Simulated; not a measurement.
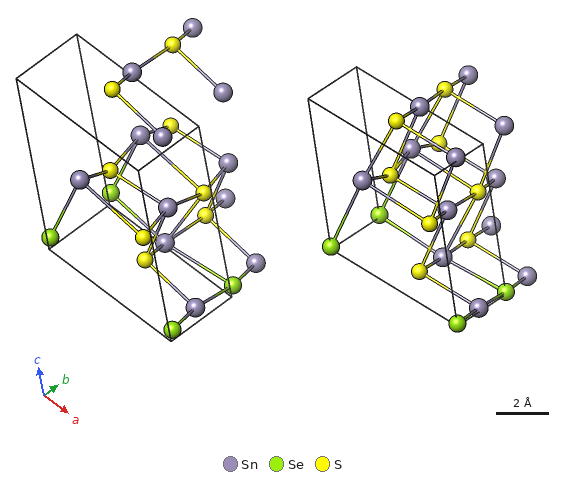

Two geometries of solid Sn4SeS3 (a generated structure, set up in P1) (coarse preliminary run), drawn at one scale. One is the start of a relaxation, the other its converged end. A ball-and-stick model of the cell of the calculation, reduced to other axes, repeated 1 × 2 × 1 with one cell outlined, seen slightly off an axis. Lengths and directions refer to the drawn axes.

All numbers below come from DFT PBE, scalar-relativistic, plane waves, PAW. (plane-wave cutoff 420 eV; k-point mesh 4 × 4 × 4; occupations gaussian; smearing width 0.2 eV; no spin polarisation; cell and atoms relaxed; force threshold 0.025 eV/Å; at most 60 steps)

> Which one is relaxed?

The left one is the relaxed one. After 16 accepted moves (20 points after the start) the energy has fallen by 0.374 eV per cell of the calculation. Largest force component: 0.45 eV/Å at the start, 0.0094 eV/Å at the end. The pressure goes from 1.29 to −0.01 GPa. The line search rejected the trial steps at points 4, 7 of the run, counted from 0. The SCF was repeated twice at an unchanged geometry on a basis and grid sized afresh for the cell, which shifted the energy by 13.8 meV per cell of the calculation at most. The atom that moves furthest relative to the cell is an S atom (0.64 Å along [1 −3 −2]). By element the largest moves are S 0.64 Å, Sn 0.53 Å, Se 0.39 Å. The volume changes by +3.8 %, with a 5.874 → 6.000 Å (+2.1 %), b 5.918 → 5.983 Å (+1.1 %), c 7.163 → 7.578 Å (+5.8 %), α 113.0° → 102.2°, β 113.8° → 126.4°, γ 91.7° → 88.9°. Among the contacts that change: S–Sn 2.964 → 3.981 Å, S–Sn 2.780 → 3.732 Å, S–Sn 3.025 → 3.905 Å, Se–Sn 3.163 → 3.818 Å. Near contacts open, among them: S–Sn (2.78 → 3.73 Å). Among the angles between lasting bonds that change: Sn–S–Sn 91.9° → 103.0°, Sn–S–Sn 91.2° → 101.8°, Sn–S–Sn 92.5° → 102.3°. The space group stays P1 (No. 1). Cost: 3.3 min on 4 threads of Arm Neoverse V2, with other jobs on the host, peak memory 0.76 GiB.

Limits of the set-up: without a dispersion correction the spacing of layers or molecules that only dispersion holds together is unreliable.
